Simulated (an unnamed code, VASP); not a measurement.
## Cross-check of SiC between VASP and the unnamed code

Wanted: the spread between two codes on one cell, functional and k mesh. The cell is generated by rule, not measured, and may not be a known phase. The cell comes out of the VASP series on this material, whose earlier steps may have relaxed, scaled or displaced it; both programs get it as it stands.

Program: the unnamed code. Level of theory: plane waves, with VASP 6.6.1 beside it; single point at PBE and band structure at PBE. Results are calculated unless marked as measured.

### Step 1. The starting structure

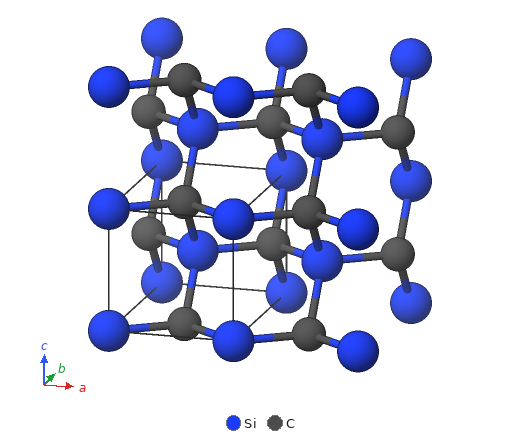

The starting structure, seen slightly off an axis (silicon blue, carbon dark grey). 2×1×2 cells are drawn. Some periodic images of atoms are drawn too.

As a file:

```cif
data_structure
_symmetry_space_group_name_H-M 'Imm2'
_symmetry_Int_Tables_number 44
_cell_length_a 3.0802
_cell_length_b 3.1587
_cell_length_c 4.4670
_cell_angle_alpha 90.000
_cell_angle_beta 90.000
_cell_angle_gamma 90.000
_cell_volume 43.46
loop_
_atom_site_label
_atom_site_type_symbol
_atom_site_symmetry_multiplicity
_atom_site_Wyckoff_symbol
_atom_site_fract_x
_atom_site_fract_y
_atom_site_fract_z
_atom_site_occupancy
Si1 Si 2 a 0.00000 0.00000 0.99910 1
C1 C 2 b 0.50000 0.00000 0.25090 1
```

### Step 2. VASP: single point, PBE

With cell and atoms fixed, the geometry can't cause a difference; cores, projectors, grids and the points listed under the comparison can.

Lines of VASP's logs that name or quote its potential files are left out.

File INCAR:

```
SYSTEM = SiC
PREC = Normal
ENCUT = 440
EDIFF = 1E-06
NELM = 120
ISMEAR = 0
SIGMA = 0.03
LREAL = .FALSE.
ALGO = Normal
GGA = PE
NBANDS = 14
LORBIT = 11
LWAVE = .FALSE.
LCHARG = .FALSE.
KPAR = 4
```

File POSCAR:

```
SiC
1.0
    3.1586725952      0.0000000000      0.0000000000
    0.0000000000      4.4670376232      0.0000000000
    0.0000000000      0.0000000000      3.0801860909
Si C
2 2
Direct
    0.0000000000      0.0008991187      0.0000000000
    0.5000000000      0.5008991187      0.5000000000
    0.0000000000      0.7491008813      0.5000000000
    0.5000000000      0.2491008813      0.0000000000
```

File KPOINTS:

```
Automatic mesh
0
Gamma
14 10 14
0 0 0
```

The projector-augmented-wave data sets are Si and C (PBE family, release 64).

Started as:

```bash
> mpirun -np 4 vasp_std
```

Numbers of over 12 decimals in the logs are rounded to 6 here.

What it wrote:

```text
[banner, memory and clock lines left out]
running    4 mpi-ranks, on    1 nodes
 distrk:  each k-point on    1 cores,    4 groups
 distr:  one band on    1 cores,    1 groups

 POSCAR found type information on POSCAR SiC
 POSCAR found :  2 types and       4 ions
 LDA part: xc-table for (Slater+PW92), standard interpolation
 POSCAR, INCAR and KPOINTS ok, starting setup
 FFT: planning ... GRIDC
 FFT: planning ... GRID_SOFT
 FFT: planning ... GRID
 WAVECAR not read
 entering main loop
       N       E                     dE             d eps       ncg     rms          rms(c)
DAV:   1     0.240526591376E+02    0.24053E+02   -0.64741E+03 10776   0.863E+02
DAV:   2    -0.308476496334E+02   -0.54900E+02   -0.50144E+02 15010   0.158E+02
DAV:   3    -0.334891443263E+02   -0.26415E+01   -0.26285E+01 14658   0.329E+01
DAV:   4    -0.335149342470E+02   -0.25790E-01   -0.25783E-01 12192   0.386E+00
DAV:   5    -0.335153062045E+02   -0.37196E-03   -0.37187E-03 14694   0.432E-01    0.118E+01
DAV:   6    -0.301380299233E+02    0.33773E+01   -0.84536E+00 13740   0.173E+01    0.525E+00
DAV:   7    -0.300889400387E+02    0.49090E-01   -0.92633E-01 13950   0.584E+00    0.239E+00
DAV:   8    -0.300738949361E+02    0.15045E-01   -0.47254E-02 12498   0.147E+00    0.539E-01
DAV:   9    -0.300726421583E+02    0.12528E-02   -0.72901E-03 14178   0.586E-01    0.131E-01
DAV:  10    -0.300729009966E+02   -0.25884E-03   -0.89076E-04 13590   0.192E-01    0.592E-02
DAV:  11    -0.300729210406E+02   -0.20044E-04   -0.11779E-04 13704   0.785E-02    0.143E-02
DAV:  12    -0.300729220577E+02   -0.10171E-05   -0.55790E-06 12792   0.170E-02    0.436E-03
DAV:  13    -0.300729224779E+02   -0.42019E-06   -0.31046E-07  8460   0.420E-03
   1 F= -.30072922E+02 E0= -.30072922E+02  d E =-.116445E-12
```

Parts of OUTCAR (step 2):

```text
ion  position               nearest neighbor table
   1  0.000  0.001  0.000-   3 1.91   3 1.91   4 1.93   4 1.93   2 3.14   2 3.14   2 3.14   2 3.14
                             2 3.14   2 3.14   2 3.14   2 3.14
   2  0.500  0.501  0.500-   4 1.91   4 1.91   3 1.93   3 1.93   1 3.14   1 3.14   1 3.14   1 3.14
                             1 3.14   1 3.14   1 3.14   1 3.14
   3  0.000  0.749  0.500-   1 1.91   1 1.91   2 1.93   2 1.93
   4  0.500  0.249  0.000-   2 1.91   2 1.91   1 1.93   1 1.93

  LATTYP: Found a simple orthorhombic cell.
 ALAT       =     3.0801860909
 B/A-ratio  =     1.0254810917
 C/A-ratio  =     1.4502492679

 Subroutine GETGRP returns: Found  4 space group operations
 (whereof  4 operations were pure point group operations)

The static configuration has the point symmetry C_2v.

 Found    384 irreducible k-points:

   k-points           NKPTS =    384   k-points in BZ     NKDIM =    384   number of bands    NBANDS=     14

   dimension x,y,z NGX =    16 NGY =   24 NGZ =   16
   dimension x,y,z NGXF=    32 NGYF=   48 NGZF=   32

   ENCUT  =  440.0 eV  32.34 Ry    5.69 a.u.   5.40  7.64  5.27*2*pi/ulx,y,z

   NELECT =      16.0000    total number of electrons

 k-points in reciprocal lattice and weights: Automatic mesh
   0.00000000  0.00000000  0.00000000       0.001
   0.07142857  0.00000000  0.00000000       0.001
   0.14285714  0.00000000  0.00000000       0.001
   0.21428571  0.00000000  0.00000000       0.001
   0.28571429  0.00000000  0.00000000       0.001
   0.35714286  0.00000000  0.00000000       0.001
   0.42857143  0.00000000  0.00000000       0.001
   0.50000000  0.00000000  0.00000000       0.001
   0.00000000  0.10000000  0.00000000       0.001
[...]
0.42857143  0.50000000  0.50000000       0.001
   0.50000000  0.50000000  0.50000000       0.001

 average (electrostatic) potential at core
       1 -81.0412       2 -81.0412       3 -45.4781       4 -45.4781

 E-fermi :   7.8363

 k-point     1 :       0.0000    0.0000    0.0000
  band No.  band energies     occupation
    ...
      4       4.3590      2.00000
      5       4.7750      2.00000
      6       7.4916      2.00000
      7       7.5058      2.00000
      8       7.7080      2.00000
      9       9.0121      0.00000
     10      11.9013      0.00000
     11      13.1236      0.00000
     12      14.2725      0.00000
     13      14.6743      0.00000
    ...

 k-point     2 :       0.0714    0.0000    0.0000
  band No.  band energies     occupation
    ...
      4       3.9874      2.00000
      5       4.8212      2.00000
      6       7.1533      2.00000
      7       7.3674      2.00000
      8       7.7000      2.00000
      9       9.3497      0.00000
     10      12.1540      0.00000
     11      13.3932      0.00000
     12      14.2619      0.00000
     13      14.7932      0.00000
    ...

 k-point     3 :       0.1429    0.0000    0.0000
  band No.  band energies     occupation
    ...
      4       3.1994      2.00000
      5       4.9579      2.00000
      6       6.3400      2.00000
      7       6.9665      2.00000
      8       7.6715      2.00000
      9      10.0090      0.00000
     10      12.9508      0.00000
     11      13.9139      0.00000
     12      14.2807      0.00000
     13      14.9501      0.00000
    ...

  Total       -3.1579277     -2.5160506     -0.0253731      0.0000000      0.0000000      0.0000000
  in kB     -116.4157092    -92.7531741     -0.9353703      0.0000000      0.0000000      0.0000000
  external PRESSURE =     -70.0347512 kB  Pullay stress =       0.0000000 kB

  energy-cutoff  :      440.00
  volume of cell :       43.46
      direct lattice vectors                 reciprocal lattice vectors
     3.158672595  0.000000000  0.000000000     0.316588684  0.000000000  0.000000000
     0.000000000  4.467037623  0.000000000     0.000000000  0.223862005  0.000000000
     0.000000000  0.000000000  3.080186091     0.000000000  0.000000000  0.324655709

 POSITION                                       TOTAL-FORCE (eV/Angst)
 -----------------------------------------------------------------------------------
      0.00000      0.00402      0.00000        -0.000000      0.008504     -0.000000
      1.57934      2.23754      1.54009        -0.000000      0.008504     -0.000000
      0.00000      3.34626      1.54009        -0.000000     -0.008504      0.000000
      1.57934      1.11274      0.00000         0.000000     -0.008504      0.000000
 -----------------------------------------------------------------------------------
    total drift:                                0.000000     -0.000527     -0.000000

  FREE ENERGIE OF THE ION-ELECTRON SYSTEM (eV)
  ---------------------------------------------------
  free  energy   TOTEN  =       -30.0729224779 eV

  energy  without entropy=      -30.0729224779  energy(sigma->0) =      -30.07292248

 total charge
# of ion       s       p       d       tot
------------------------------------------
    1        0.704   0.936   0.000   1.640
    2        0.704   0.936   0.000   1.640
    3        0.835   1.664   0.000   2.499
    4        0.835   1.664   0.000   2.499
--------------------------------------------------
tot          3.078   5.199   0.000   8.277

[... 3 further parts left out ...]
```

The run ends at a pressure of -7.00 GPa, with forces up to 0.0085 eV/Å.

### Step 3. The unnamed code: single point, PBE

The unnamed code runs on its default PAW (the set named soft_2) files.

The same cell, functional, mesh and smearing now go to the unnamed code, which takes its cutoff from its data sets.

File input.yaml:

```yaml
crystal:
  lattice:
    - [3.1586725952, 0.0, 0.0]
    - [0.0, 4.4670376232, 0.0]
    - [0.0, 0.0, 3.0801860909]
  atoms:
    - { symbol: Si, position: [0.0, 0.0008991187, 0.0] }
    - { symbol: Si, position: [0.5, 0.5008991187, 0.5] }
    - { symbol: C, position: [0.0, 0.7491008813, 0.5] }
    - { symbol: C, position: [0.5, 0.2491008813, 0.0] }
hamiltonian:
  xc: pbe
  pseudopotentials: { kind: paw }
kpoints:
  mp_grid: { grid: [14, 10, 14] }
scf:
  occupations: { method: gaussian, width: 0.03 }
  n_extra_bands: 5
output:
  forces: true
  stress: true
  eigenvalues: true
```

Started as:

```bash
> dft run input.yaml --threads 8 --pin off --max-ram 18432MiB --backend cpu --events-out ev --progress --plain --runs-dir out
```

What it wrote:

```text
scf.n_extra_bands = 5 over 8 filled bands (N_el = 16.0): the run solves 13 bands
Engine: dft, aarch64-unknown-linux-gnu
Pseudopotentials: kind: paw
Pseudopotential: Si, paw, valence charge 4, recommended cutoff 420 eV (normal), Si.paw
Pseudopotential: C, paw, valence charge 4, recommended cutoff 420 eV (normal), C.paw
Functional definition: PBE
  parameter kappa = 0.804
  parameter beta = 0.066725
  exchange = pbe_x(kappa = kappa, mu = beta*pi^2/3)
  correlation = pbe_c(beta = beta)
Crystal: 4 atoms, lattice volume = 43.461 Å³
Basis set: ecut = 420 eV, 851 PW (Γ), exchange–correlation on 48×60×48 points (8 copies of the dense FFT grid, shifted against one another)
Bands: 13, of which v1, the nominal top of the filled ones, is band 8 counted from 1 (7 counted from 0)
Symmetry: 8 space group operations
Space group: Imm2 (ITA 44), of the structure as read, at distance tolerance 3.5e-5 Å
k-points: 384 of 1960 (time reversal used)
Non-local potential: Si, projectors of the file, l = 0: 2, l = 1: 2, l = 2: 2
Non-local potential: C, projectors of the file, l = 0: 2, l = 1: 2, l = 2: 1
PAW form: soft (Blöchl's): semilocal exchange-correlation on the pseudo side does not see the compensation charge
PAW one-centre angular grid: Si, 110 points (default); XC on 64 Gauss nodes
PAW one-centre angular grid: C, 110 points (default); XC on 64 Gauss nodes
Initial density: superposition of atomic densities (neutral atoms: chi_scale 0, normalization atom), corrected by the library's trained network
Initial wavefunctions: pseudopotential atomic-orbital guess
Functional: x = pbe(κ = 0.804, μ = 0.219515), c = pbe(β = 0.066725)
SCF iter   1: F=—  HF=-1774.265835 eV  |F-HF|=—  |Δ(HF+E_count)|=         —  Δρ=2.69e-3  dr2=3.56e-3  ethr=1.77e-3  ⟨swp⟩=5.8  Hψ=33114  notcnv=0
preconditioner: auto → none  [insulator: Δε(μ)=1.198 eV  Ē_g=12.166 eV  σ=0.030 eV  W_gap=1.00  n_scr=6 (ndim 8)  ℏωp=22.5 eV  f_vac=0.000  D(μ)=0.00/eV (n_scr^D=0)  ε∞_Penn≈4.4]
SCF iter   2: F=—  HF=-1774.265608 eV  |F-HF|=—  |Δ(HF+E_count)|=   2.27e-4  Δρ=9.95e-4  dr2=3.16e-4  ethr=2.22e-5  ⟨swp⟩=2.5  Hψ=11827  notcnv=0  defer=176
SCF iter   3: F=—  HF=-1774.265591 eV  |F-HF|=—  |Δ(HF+E_count)|=   1.73e-5  Δρ=3.77e-4  dr2=1.92e-5  ethr=1.98e-6  ⟨swp⟩=2.0  Hψ=7017  notcnv=0  defer=176
SCF iter   4: F=—  HF=-1774.265658 eV  |F-HF|=—  |Δ(HF+E_count)|=   6.65e-5  Δρ=4.33e-5  dr2=7.01e-7  ethr=1.20e-7  ⟨swp⟩=2.0  Hψ=7440  notcnv=0  defer=176
iter 5 did not close the SCF: its close was put off for the readings that it lacked (scf_convergence_deferred on its scf_iter line)
SCF iter   5: F=-1774.265658 eV  HF=-1774.265658 eV  |F-HF|=8.24e-9  |Δ(HF+E_count)|=   3.48e-7  Δρ=4.32e-6  dr2=4.10e-9  ethr=4.38e-9  ⟨swp⟩=2.0  Hψ=7515  notcnv=0  defer=176
SCF iter   6: F=-1774.265658 eV  HF=-1774.265658 eV  |F-HF|=1.96e-10  |Δ(HF+E_count)|=   9.68e-9  Δρ=5.65e-7  dr2=6.70e-11  ethr=2.56e-11  ⟨swp⟩=5.0  Hψ=22666  notcnv=0
SCF 1 converged in 6 iterations: F = -1774.265658 eV  dr2 = 6.70e-11
  greatest PAW one-centre occupation: 0.640 electrons in one spin orbital (limit 2), on the C atom at site 3 (counted from 0), in its partial waves of l = 0
SCF converged after 6 iterations
Free energy (F): -1774.265658 eV
Harris-Foulkes:  -1774.265658 eV  (|F-HF|=1.96e-10)
Internal energy: -1774.265658 eV  (E = F + TS)
E sigma→0 (E₀):  -1774.265658 eV
Fermi energy:    9.626415 eV
--- Per-component energies (eV) ---
  E_band       = 49.734218
  E_kinetic    = 266.249790
  E_local      = -214.813049  (includes V_loc(G=0)·N_el)
  E_nonlocal   = 102.542869
  E_hartree    = 65.098079
  E_xc         = -209.278900
  E_vxc        = -216.487443  (∫ρ·V_xc dr)
  E_paw        = -1223.727958  (= ΣΔE_a)
  E_vpaw       = -17.954113  (= ΣTr[D̂ρ^β])
  E_aug_tail   = 0.000024  (compensation charges beyond the density's cutoff)
  E_ewald      = -560.336513
  E_smearing   = -0.000000  (= −TS)
  E_closure    = 0.000000  (closes the sum)
  Σ components = -1774.265658   (vs F -1774.265658, Δ=0.00e0)
--- Forces (eV/Å), atoms counted from 1 ---
  atom   1  Si    -0.00000000     0.00853569    -0.00000000
  atom   2  Si    -0.00000000     0.00853569    -0.00000000
  atom   3  C     -0.00000000    -0.00853853     0.00000000
  atom   4  C      0.00000000    -0.00853853     0.00000000
  max |Σ_I F_I| component: 5.69e-6 eV/Å
--- Stress (GPa, compression-positive) ---
      -11.336965      -0.000000       0.000000
        0.000000      -8.968904       0.000000
        0.000000       0.000000       0.175453
  P = ⅓ Tr σ = -6.7101 GPa (-67.101 kbar)
--- Band table (eV; the first three rows and the last of 384) ---
  k-point 0: bands = [... 4 lower, 6.0808, 8.8005, 8.8132, 9.0131, 10.3213, 13.2107, 14.4166, 15.5824, ... 1 higher]
  k-point 1: bands = [... 4 lower, 5.7173, 8.6703, 8.6960, 8.7973, 10.5781, 13.5798, 14.5333, 15.6279, ... 1 higher]
  k-point 2: bands = [... 4 lower, 5.8675, 7.8428, 8.3352, 8.7788, 11.0624, 14.6179, 14.7734, 15.7603, ... 1 higher]
  k-point 383: bands = [... 4 lower, 4.1242, 4.1242, 4.3792, 4.3792, 13.9050, 13.9050, 17.6959, 17.6959, ... 1 higher]
```

Wall time 4.9 s (8 threads of Arm Neoverse N1, shared host); peak memory 0.56 GiB; 36 s of CPU time.

In the SCF lines HF is the Harris–Foulkes energy and dr2 the Hartree energy of the density residual, in eV; the loop may stop once dr2 is under the threshold and the program's other checks hold. Hψ counts applications of the Hamiltonian.

The run ends at a pressure of -6.71 GPa, with forces up to 0.0085 eV/Å.

### Step 4. Differences

Known differences besides the PAW data sets themselves: the cutoff is 420 eV in the unnamed code and 440 eV in VASP (PREC = Normal); VASP leaves aspherical gradient terms in its spheres out (LASPH is not set), the unnamed code keeps them. Total energies have different zeros and are not compared.

Compared:

```tsv
quantity	unnamed code	VASP	difference
pressure (GPa)	-6.71	-7.00	+0.29
gap on the k mesh (eV)	1.227	1.223	+0.004
```

The unnamed code's pressure holds a Pulay correction of 0.28 GPa; VASP's holds none.

[end of part 1 of 2]

[Lines on the potential files, build, host, timing and source positions are cut from VASP's logs without a mark.]

[Logs are printed without paths, hosts, clocks, repeated set-up lines and the standing remarks that a program may print on its own settings, such as how far it seeks lower states.]

[Hosts, paths, dates, database ids (printed as entryN), source tags and the programs' standing remarks are cut or masked in the printed files.]
